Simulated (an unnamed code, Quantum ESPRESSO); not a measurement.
# Ballistic conductance of 12 atomic-chain junctions in two codes

Do pwcond's layer matching and a second code's give the same conductance at the Fermi level?

**Method.** Quantum ESPRESSO 7.5 (pw.x, pwcond.x; lead and junction from one periodic cell, ewind 4 Ry, epsproj 1e-5, nz1 7) and the unnamed code (PAW) on the same atoms. Geometries are as built. G counts both spins, in G₀ = 2e²/h = 77.48 µS.

What came out:

```tsv
junction	level of pw.x	lead channels per spin	pwcond (G₀)	unnamed code (G₀)	ratio	resistance (kΩ)
Ga chain with one atom pushed 1.0 Å aside at constant bond length	PBEsol, GBRV ultrasoft	3.00	2.42	2.45	0.99	5.33
Rh chain with one Si atom in line ‡	PBE, GBRV ultrasoft	6.00	2.41	2.22	1.09	5.35
Ga chain with one Si atom in line	PBE, GBRV ultrasoft	3.00	2.38	2.3	1.04	5.42
Ti chain with one S atom in line ‡	PBEsol, GBRV ultrasoft	6.00	2.38	2.2	1.08	5.43
C2 in line between two Rh chains	PBE, GBRV ultrasoft	4.00	2.33	2.33	1.00	5.54
Pt chain with one P atom in line	PBE, GBRV ultrasoft	4.00	2.33	2.3	1.01	5.55
C2 in line between two Pt chains	PBE, GBRV ultrasoft	4.00	2.33	2.27	1.02	5.55
C2 chain between two Pt chains	PBE, GBRV ultrasoft	4.00	2.32	2.27	1.02	5.56
C2 chain between two Rh chains	PBE, GBRV ultrasoft	4.00	2.32	2.32	1.00	5.57
Pb chain with one Pt atom in line	PBE, GBRV ultrasoft	3.00	2.28	2.2	1.03	5.67
Sn chain with one S atom in line	PBE, GBRV ultrasoft	3.00	2.27	2.31	0.98	5.68
Fe chain with one atom pushed 1.0 Å aside at constant bond length †	PBEsol, GBRV ultrasoft	-	2.19	2.27	0.97	5.89
```

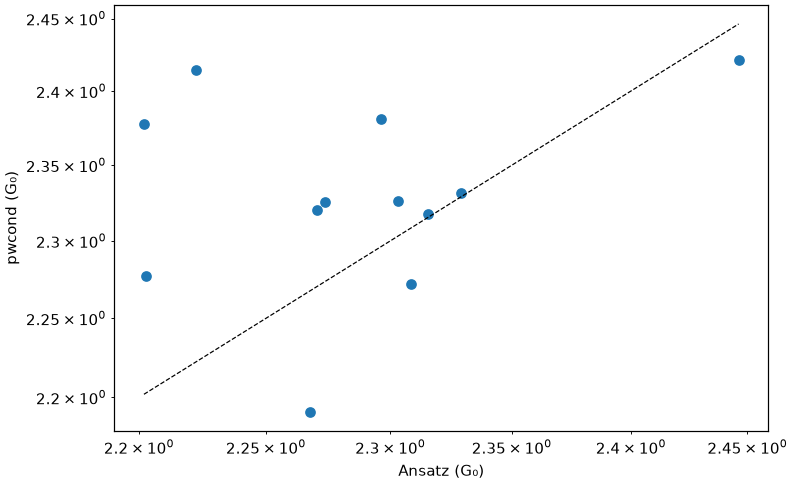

Conductance by pwcond against that by the unnamed code.

What this shows: The conductance spans 2.19 to 2.42 G₀. The codes agree within 5 % on 10 and within 15 % on 12 of 12 junctions; the widest gap is a ratio of 1.09 (Rh chain with one Si atom in line ‡). By hand, for the first row: R = 12.906 kΩ / 2.42 = 5.33 kΩ.

Caveats: ‡ marks rows that fail one of these tests: mean channel counts within 15 %, counts alike on 88 % of the mesh's weight, T within a factor of two, a step under 100 meV across the lead's period. They stay in the counts above, and unmarked rows can lie close to these limits. † keeps a magnetic moment. Rows without a moment ran or ended unpolarised, and spin-orbit coupling is left out; chains of 4d and 5d metals may be magnetic. Leads are short and chains strain pwcond's reduced basis. Rows were grouped by the size of G.

Measured cost of this study's runs, whether or not they are used above, on shared hosts:

| program | run | level | formula | atoms | k-mesh | cutoff | hardware | runs | wall time |
| --- | --- | --- | --- | --- | --- | --- | --- | --- | --- |
| unnamed code | SCF and transmission | PBEsol | Ga; Ti14S | 11 to 15 | 1×1×4 | 420 eV | 4 threads of Arm Neoverse V2 | 2 | 39 to 84 s each |
| unnamed code | SCF and transmission | PBE | various | 11 to 16 | 1×1×4 | 420 eV | 4 threads of Arm Neoverse V2 | 6 | 42 to 78 s each |
| unnamed code | SCF and transmission | PBE | Ga10Si; Sn10S | 11 | 1×1×4 | 420 eV | 2 threads of Arm Neoverse V2 | 2 | 51 to 70 s each |
| unnamed code | SCF and transmission | PBE | Pt7C | 16 | 1×1×4 | 420 eV | 4 threads of Arm Neoverse V1 | 1 | 94 s |
| unnamed code | SCF and transmission | PBEsol, spin-polarised | Fe | 11 | 1×1×4 | 420 eV | 4 threads of Arm Neoverse V2 | 1 | 2.2 min |

Each time is that of one step. Some steps read the files of earlier runs, which need not all be listed here.

[Logs are printed without paths, hosts, clocks, repeated set-up lines and the standing remarks that a program may print on its own settings, such as how far it seeks lower states.]
